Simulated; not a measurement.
# The network of 44SiO₂–29Al₂O₃–27Li₂O (mol %) glass

A 44SiO₂–29Al₂O₃–27Li₂O (mol %) glass at 2.65 g/cm³. 197 atoms were held at 4000 K as a melt, then quenched to 300 K at 200 K/ps, with the pair potential of Pedone and co-workers (2006). After that the atoms were relaxed with PBE in the fixed cell. At this density PBE finds a pressure of 2.0 GPa: the cell would rather grow.

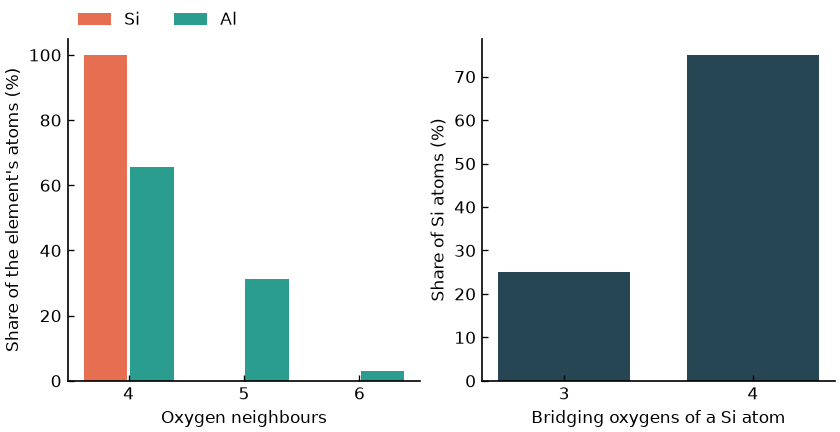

All 24 Si atoms have four oxygen neighbours. Of the 32 Al atoms 21 have four oxygen neighbours, 10 have five and 1 has six. Bonds to Li aren't counted here. An oxygen bridges where it is bound to two or more Si or Al atoms: 102 of the 111 oxygens do, 9 hang on one such atom. On average a Si atom has 3.75 bridging oxygens. Of the 137 pairs of neighbouring units (each a Si or Al atom with its oxygens), 125 share a corner and 12 an edge.

Values given without a source come from calculations.

The run (relaxation of atoms, PBE, Li30Al32Si24O111, 197 atoms, k-mesh 1×1×1, cutoff 420 eV) took 30 min on 4 threads of Arm Neoverse V1, shared host.
